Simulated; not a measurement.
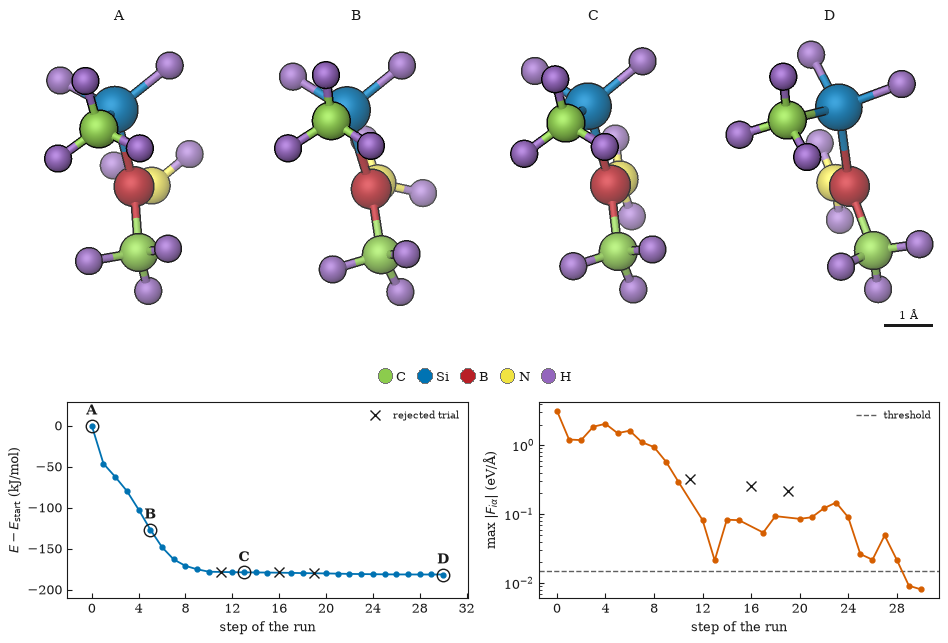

Frames of a relaxation of C2H10BNSi, marked on the history of the run. A ball-and-stick model, seen from a free direction.

The run was meant to prepare an end point of a later path (inversion) calculation, from a guessed geometry; whether the relaxed structure still is that end point isn't judged here.

These are results of RKS B3LYP/def2-SVP, not measurements. Settings: no spin polarisation; force threshold 0.015 eV/Å; at most 40 steps.

What happens along the run?

Answer. After 27 accepted moves (30 points after the start) the energy has fallen by 181.6 kJ/mol. Largest force component: 3.2 eV/Å at the start, 0.0081 eV/Å at the end. The line search rejected the trial steps at points 11, 16, 19 of the run, counted from 0. The atom that moves furthest after the best rigid fit is an H atom (1.95 Å). Largest moves by element: H 1.95 Å, N 0.61 Å, C 0.52 Å, Si 0.35 Å, B 0.09 Å. Near-neighbour distances that change, for instance: B–N 1.543 → 1.398 Å, B–Si 1.932 → 2.041 Å, C–H 1.179 → 1.102 Å, C–H 1.162 → 1.105 Å. Bond angles that change, for instance: B–N–H 105.2° → 123.9°, B–N–H 105.1° → 122.9°, H–C–H 115.8° → 107.8°. Among other motions, groups turn about B–Si by about 50°. The run took 89 s on 2 threads of Intel(R) Xeon(R) Platinum 8488C (Sapphire Rapids), with other jobs on the host, peak memory 0.32 GiB. From step 0 to 5: an H atom moves most (0.88 Å), energy −126.8 kJ/mol. From step 5 to 13: an H atom moves most (0.78 Å), energy −52.2 kJ/mol. From step 13 to 30: H atoms move most (0.87 Å), energy −2.63 kJ/mol.
